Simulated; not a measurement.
Band-structure calculation, with input and output: Co2W3

Co2W3 (Fmmm, 5 atoms in the cell), computed with DFT PBE, scalar-relativistic, plane waves, PAW, no spin polarisation.

The structure was made by a generator, so it may or may not be a known phase. Figures and captions count atoms from 1; the log counts them from 0 in places.

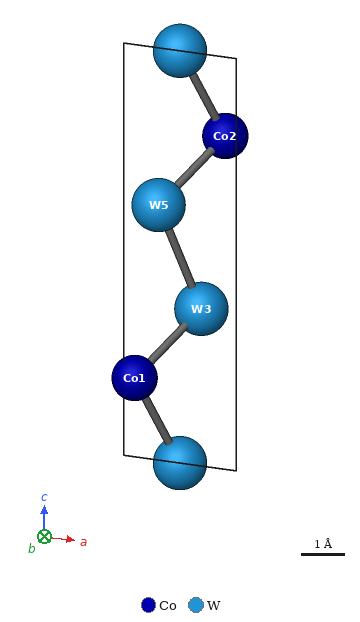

Fig. 1: The structure (ball-and-stick view of the reduced cell, along the b axis; atoms are numbered from 1 in the order of the input). An atom can appear more than once, as a periodic image.

The input
```yaml
crystal:
  lattice:
    - [0.0, 1.8928784991, 9.6422468649]
    - [1.8878649301, 0.0, 9.6422468649]
    - [1.8878649301, 1.8928784991, 0.0]
  atoms:
    - { symbol: Co, position: [0.9043991697, 0.9043991697, 0.0956008303] }
    - { symbol: Co, position: [0.0956008303, 0.0956008303, 0.9043991697] }
    - { symbol: W, position: [0.3093635963, 0.3093635963, 0.6906364037] }
    - { symbol: W, position: [0.5, 0.5, 0.5] }
    - { symbol: W, position: [0.6906364037, 0.6906364037, 0.3093635963] }
basis:
  ecutwfc: 420
kpoints:
  mp_grid: { grid: [14, 14, 14] }
  band_path:
    path:
      - [[0.0, 0.0, 0.0], [0.5, 0.0, 0.5], [0.5, 0.0109061, 0.5109061]]
      - [[0.5, 0.9890939, 0.4890939], [0.5, 0.5, 0.0], [0.99169511, 0.5, 0.49169511]]
      - [[0.00830489, 0.5, 0.50830489], [0.0, 0.5, 0.5], [0.21549886, 0.71549886, 0.5]]
      - [[0.78450114, 0.28450114, 0.5], [0.5, 0.0, 0.5]]
    npoints: 14
hamiltonian:
  xc: pbe
scf:
  occupations: { method: gaussian, width: 0.1 }
  n_extra_bands: 12
output:
  forces: true
  stress: true
  eigenvalues: true
  populations: true
  dos: { projected: true, de: 0.02, nscf_kmesh: { grid: [17, 17, 17] } }
  bader: true
  write_density: true
  write_potential: true
  elf: true
  volumetric_format: npy
```

Run on 4 threads of Arm Neoverse V1, 24 GiB of memory available, shared host.

Run as:
```bash
dft run input.yaml --threads 4 --pin off --max-ram 8192MiB --backend cpu --events-out ev --progress --plain --runs-dir out
```

What the program printed
```
basis.fft_grid_basis auto: the FFT boxes are laid along the combinations [[1, -1, 0], [0, 1, 0], [0, 0, 1]] of the cell's own vectors, 2.673, 9.825 and 2.673 Å long. The dense box has 18×72×18 points. Along the cell's own vectors, as sized, it would have 72×72×18, 4.00 times as many. basis.fft_grid_basis: typed keeps the cell's own vectors: state it where this run's energies or levels are differenced outside the engine with another run's, or held beside a run that keeps those vectors. Those combinations have planes normal to reciprocal vector 3, as the cell's own vectors have. Each planar average written beside output.write_density, output.write_potential has a row for each plane of the box: 18. The volumetric files lie along those combinations, not along the cell's own vectors: a cube or XSF file states them, and fields.json those of NumPy files.
scf.n_extra_bands = 12 over 38 filled bands (N_el = 76.0): the run solves 50 bands
Engine: dft, aarch64-unknown-linux-gnu
Pseudopotentials: kind: paw
Pseudopotential: Co, paw, valence charge 17, recommended cutoff 420 eV (normal), Co.paw
Pseudopotential: W, paw, valence charge 14, recommended cutoff 420 eV (normal), W.paw
Functional definition: PBE
  parameter kappa = 0.804
  parameter beta = 0.06672455060314922
  exchange = pbe_x(kappa = kappa, mu = beta*pi^2/3)
  correlation = pbe_c(beta = beta)
Crystal: 5 atoms, lattice volume = 68.913 Å³
Basis set: ecut = 420 eV, 1353 PW (Γ), FFT grids on a1−a2, a2, a3, exchange–correlation on 36×144×36 points (8 copies of the dense FFT grid, shifted against one another)
Bands: 50, of which v1, the nominal top of the filled ones, is band 38 counted from 1 (37 counted from 0)
Symmetry: 8 space group operations
Space group: Fmmm (ITA 69), of the structure as read, at distance tolerance 4.1e-5 Å
k-points: 428 of 2744
Non-local potential: Co, projectors of the file, l = 0: 3, l = 1: 2, l = 2: 3, l = 3: 1
Non-local potential: W, projectors of the file, l = 0: 3, l = 1: 2, l = 2: 2, l = 3: 1
PAW form: soft (Blöchl's): semilocal exchange-correlation on the pseudo side does not see the compensation charge
PAW one-centre angular grid: Co, 590 points (default); XC on 64 Gauss nodes
PAW one-centre angular grid: W, 590 points (default); XC on 64 Gauss nodes
Initial density: superposition of atomic densities (neutral atoms: chi_scale 0, normalization atom), corrected by the library's trained network
Initial wavefunctions: pseudopotential atomic-orbital guess
Functional: x = pbe(κ = 0.804, μ = 0.2195149727645171), c = pbe(β = 0.06672455060314922)
SCF iter   1: F=—  HF=-41406.431511 eV  |F-HF|=—  |Δ(HF+E_count)|=         —  Δρ=1.05e-2  dr2=2.51e-1  ethr=1.77e-3  ⟨swp⟩=5.6  Hψ=72033  notcnv=0  defer=264
preconditioner: auto → Kerker (q_TF=auto, 2.773 Å⁻¹)  [metal: Δε(μ)=0.000 eV  Ē_g=5.962 eV  σ=0.100 eV  W_gap=0.00  n_scr=24 (ndim 8)  ℏωp=26.8 eV  f_vac=0.000  D(μ)=3.63/eV (n_scr^D=32)]
SCF iter   2: F=—  HF=-41406.427010 eV  |F-HF|=—  |Δ(HF+E_count)|=   4.50e-3  Δρ=4.83e-3  dr2=9.51e-2  ethr=3.30e-4  ⟨swp⟩=1.0  Hψ=24824  notcnv=0  defer=348
SCF iter   3: F=—  HF=-41406.423673 eV  |F-HF|=—  |Δ(HF+E_count)|=   3.34e-3  Δρ=1.52e-3  dr2=7.45e-3  ethr=1.25e-4  ⟨swp⟩=1.0  Hψ=19980  notcnv=0  defer=348
SCF iter   4: F=—  HF=-41406.423252 eV  |F-HF|=—  |Δ(HF+E_count)|=   4.21e-4  Δρ=3.99e-4  dr2=2.04e-4  ethr=9.81e-6  ⟨swp⟩=1.0  Hψ=19982  notcnv=0  defer=348
SCF iter   5: F=—  HF=-41406.423218 eV  |F-HF|=—  |Δ(HF+E_count)|=   3.39e-5  Δρ=9.19e-5  dr2=4.89e-6  ethr=2.69e-7  ⟨swp⟩=2.0  Hψ=27355  notcnv=0  defer=348
SCF iter   6: F=—  HF=-41406.423257 eV  |F-HF|=—  |Δ(HF+E_count)|=   3.91e-5  Δρ=8.11e-5  dr2=5.09e-6  ethr=6.43e-9  ⟨swp⟩=2.0  Hψ=36284  notcnv=0  defer=348
SCF iter   7: F=—  HF=-41406.423257 eV  |F-HF|=—  |Δ(HF+E_count)|=   3.52e-7  Δρ=2.44e-5  dr2=2.37e-7  ethr=6.43e-9  ⟨swp⟩=1.1  Hψ=20025  notcnv=0  defer=348
SCF iter   8: F=-41406.423257 eV  HF=-41406.423257 eV  |F-HF|=1.04e-8  |Δ(HF+E_count)|=   3.20e-9  Δρ=4.48e-6  dr2=1.57e-8  ethr=1.32e-10  ⟨swp⟩=13.1  Hψ=133110  notcnv=0
SCF 1 converged in 8 iterations: F = -41406.423257 eV  dr2 = 1.57e-8
  greatest PAW one-centre occupation: 1.000 electrons in one spin orbital (limit 2), on the Co atom at site 1 (counted from 0), in its partial waves of l = 0
NSCF: frozen V_eff on 102 k-points
NSCF: frozen V_eff on 729 k-points
SCF converged after 8 iterations
Free energy (F): -41406.423257 eV
Harris-Foulkes:  -41406.423257 eV  (|F-HF|=1.04e-8)
Internal energy: -41406.405337 eV  (E = F + TS)
E sigma→0 (E₀):  -41406.414297 eV
Entropy (-TS):   -0.017920 eV (-3.584 meV/atom)
Fermi energy:    21.317181 eV
--- Per-component energies (eV) ---
  E_band       = -687.103777
  E_kinetic    = 2261.328205
  E_local      = -8398.703000  (includes V_loc(G=0)·N_el)
  E_nonlocal   = 905.299704
  E_hartree    = 3510.940351
  E_xc         = -1120.255214
  E_vxc        = -1128.770695  (∫ρ·V_xc dr)
  E_paw        = -28715.039821  (= ΣΔE_a)
  E_vpaw       = -1348.148381  (= ΣTr[D̂ρ^β])
  E_aug_tail   = -0.000038  (compensation charges beyond the density's cutoff)
  E_ewald      = -9849.975524
  E_smearing   = -0.017920  (= −TS)
  E_closure    = -0.000000  (closes the sum)
  Σ components = -41406.423257   (vs F -41406.423257, Δ=0.00e0)
--- Forces (eV/Å), atoms counted from 1 ---
  atom   1  Co     0.00000000     0.00000000    -0.00233442
  atom   2  Co     0.00000000     0.00000000     0.00233442
  atom   3  W      0.00000000     0.00000000     0.00301227
  atom   4  W      0.00000000     0.00000000     0.00000000
  atom   5  W      0.00000000     0.00000000    -0.00301227
  max |Σ_I F_I| component: 0.00e0 eV/Å
--- Stress (GPa, compression-positive) ---
        0.000625       0.000000       0.000000
        0.000000      -0.043919       0.000000
        0.000000       0.000000      -0.046098
  P = ⅓ Tr σ = -0.0298 GPa (-0.298 kbar)
--- Band table (eV; the first three rows and the last of 428) ---
  k-point 0: bands = ["-73.6261", "-73.6260", "-52.6689", "-52.5677", "-52.5258", "-36.9364", "-36.9356", "-36.8472", "-36.8471", "-36.8461", "-36.8460", "-17.0861", "-17.0173", "-16.6319", "-16.3556", "-16.3523", "-16.3037", "-16.2997", "-16.2003", "-16.1976", "12.0513", "13.7303", "14.2009", "16.0746", "16.1741", "16.8184", "16.8322", "17.9634", "18.9908", "19.6845", "19.7033", "19.8025", "20.0707", "20.0787", "20.1914", "20.3002", "20.7718", "20.8195", "21.5716", "22.5348", "22.5539", "22.8315", "23.1256", "24.2607", "24.2653", "25.0638", "25.0687", "25.6896", "25.9124", "26.2524"]
  k-point 1: bands = ["-73.6258", "-73.6257", "-52.6650", "-52.5632", "-52.5223", "-36.9360", "-36.9353", "-36.8508", "-36.8507", "-36.8462", "-36.8461", "-17.0758", "-17.0107", "-16.6359", "-16.4130", "-16.3541", "-16.3490", "-16.2955", "-16.2578", "-16.1952", "12.2126", "13.8644", "14.3549", "16.1663", "16.2823", "16.9082", "16.9735", "18.0582", "18.9949", "19.6483", "19.7211", "19.8329", "19.9324", "20.0586", "20.1976", "20.3078", "20.7263", "20.7306", "21.5853", "22.2537", "22.6026", "22.6473", "22.6597", "24.2272", "24.9466", "24.9528", "25.5123", "25.5470", "25.7628", "26.0403"]
  k-point 2: bands = ["-73.6248", "-73.6247", "-52.6538", "-52.5505", "-52.5127", "-36.9349", "-36.9344", "-36.8622", "-36.8621", "-36.8453", "-36.8452", "-17.0479", "-16.9923", "-16.6640", "-16.5758", "-16.4825", "-16.4186", "-16.3351", "-16.2780", "-16.1851", "12.6725", "14.2124", "14.7581", "16.4043", "16.5471", "17.2249", "17.3714", "18.3431", "19.0180", "19.5256", "19.6161", "19.7893", "20.0066", "20.0087", "20.0656", "20.2335", "20.5106", "20.6166", "21.2735", "21.6776", "22.3517", "22.6047", "22.8811", "24.1205", "24.5348", "25.1159", "25.5508", "25.5834", "25.7939", "26.5279"]
  k-point 427: bands = ["-73.6260", "-73.6260", "-52.6689", "-52.5677", "-52.5258", "-36.9364", "-36.9355", "-36.8472", "-36.8471", "-36.8461", "-36.8460", "-17.0920", "-17.0099", "-16.6332", "-16.3556", "-16.3522", "-16.3037", "-16.2997", "-16.2003", "-16.1976", "12.5800", "12.5979", "14.9059", "15.9597", "16.3780", "16.6108", "17.2769", "17.5851", "19.3149", "19.6186", "19.7190", "19.7436", "19.7604", "19.9795", "19.9911", "20.7734", "20.8177", "20.9973", "21.1162", "21.8757", "22.8437", "22.8555", "23.6373", "23.6446", "24.2960", "25.4621", "25.4742", "25.7072", "25.8854", "26.2619"]
--- Löwdin populations: 5 sites ---
  site symbol       q [e]
     0     Co     16.7243
     1     Co     16.7243
     2      W     13.9012
     3      W     13.9316
     4      W     13.9012
  spilling = 0.010756 (of n_electrons = 76.000000)
--- Bader charges: 5 sites ---
  site symbol  charge [e]  shift [e]
     0     Co     -0.4057     0.0008
     1     Co     -0.4057     0.0008
     2      W      0.2076     0.0004
     3      W      0.3962     0.0009
     4      W      0.2076     0.0004
  estimated error of the sums over rays = 4.5e-4 e
```

File bader_charges.tsv
```
# site	symbol	x_ang	y_ang	z_ang	partial_charge_e	electrons	volume_ang3	relative_density_drop	shared_charge_e	partial_wave_shift_e
# quadrature_error_electrons = 4.5e-4
0	Co	1.8879	1.8929	17.4409	-0.40568	27.40568	11.76	-	-0.40568	0.00084
1	Co	1.8879	1.8929	1.8436	-0.40570	27.40570	11.76	-	-0.40570	0.00084
2	W	1.8879	1.8929	5.9659	0.20758	73.79242	15.40	-	0.20758	0.00042
3	W	1.8879	1.8929	9.6422	0.39621	73.60379	14.59	-	0.39621	0.00085
4	W	1.8879	1.8929	13.3186	0.20758	73.79242	15.40	-	0.20758	0.00042
```

File populations.tsv
```
# site	symbol	l	j	q
# orbitals = lowdin
# n_electrons = 76.000000
# spilling = 0.010756
0	Co	0_3S	-	1.981974
0	Co	0_4S	-	0.827320
0	Co	1_3P	-	5.996166
0	Co	2_3D	-	7.918805
1	Co	0_3S	-	1.981974
1	Co	0_4S	-	0.827320
1	Co	1_3P	-	5.996166
1	Co	2_3D	-	7.918805
2	W	0_5S	-	1.963018
2	W	0_6S	-	0.912393
2	W	1_5P	-	5.985950
2	W	2_5D	-	5.039838
3	W	0_5S	-	1.962576
3	W	0_6S	-	0.947589
3	W	1_5P	-	5.984951
3	W	2_5D	-	5.036494
4	W	0_5S	-	1.963018
4	W	0_6S	-	0.912393
4	W	1_5P	-	5.985950
4	W	2_5D	-	5.039838
```

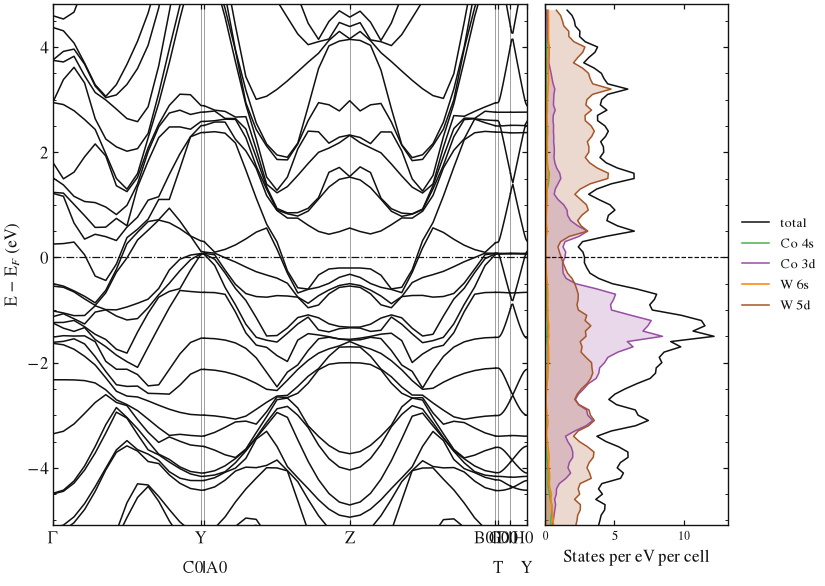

Fig. 2: Band structure along Γ–Y–C0|A0–Z–B0|D0–T–G0|H0–Y and density of states (projected on Löwdin-orthogonalised atomic shells), with energies from the Fermi level. Bands cross the Fermi level: a metal at this level of theory.

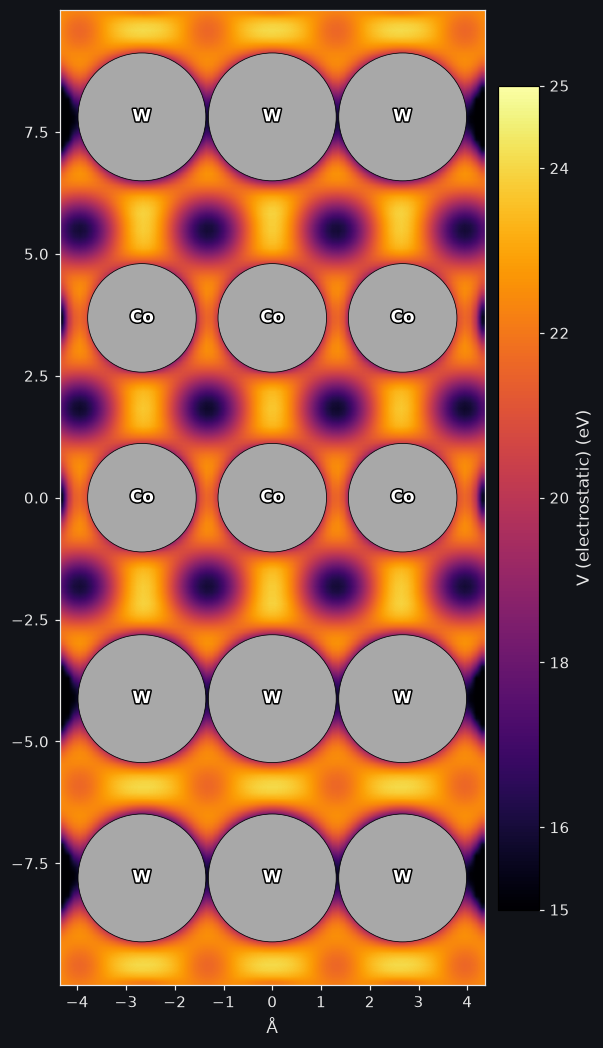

Fig. 3: Electrostatic potential energy of an electron on the (100) plane of the conventional cell. Grey discs, where drawn, cover atomic cores. Atoms in the plane: Co and W. Outside the cores the potential energy rises away from the atoms and is highest about 1.8 Å from the nearest atoms; outside the discs it spans about 8 eV, and its zero is arbitrary. Core electrons are frozen (PAW), so the fields are smoothed inside the atomic spheres.

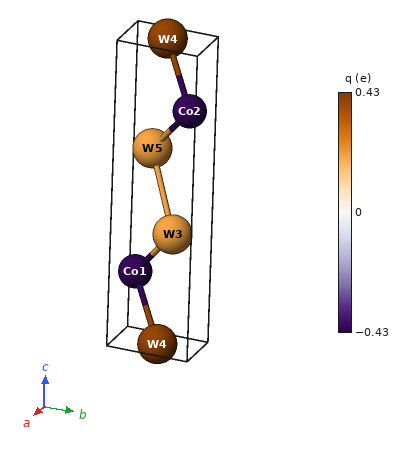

Fig. 4: Bader charges, as the colour of each atom (ball-and-stick view of the reduced cell, seen slightly off an axis; atoms are numbered from 1 in the order of the input). By element: Co −0.41 and W +0.21 to +0.40 e.

Key numbers

```json
{"quantity": "outcome", "value": "converged"}
{"quantity": "space group (tolerance 0.01 Å)", "value": "Fmmm (69)"}
{"quantity": "electrons treated", "value": "76"}
{"quantity": "free energy", "value": "−41406.4233 eV"}
{"quantity": "Fermi energy", "value": "21.317 eV"}
{"quantity": "gap on the k-point mesh", "value": "none (metallic)"}
{"quantity": "pressure", "value": "−0.03 GPa"}
{"quantity": "largest force (length of the vector)", "value": "0.003 eV/Å"}
{"quantity": "wall time", "value": "78 s (CPU time 5.1 min)"}
{"quantity": "peak memory", "value": "1.7 GiB"}
```

The run has no spin polarisation, so a magnetic state may lie lower. Spin–orbit coupling is left out, which matters for W.
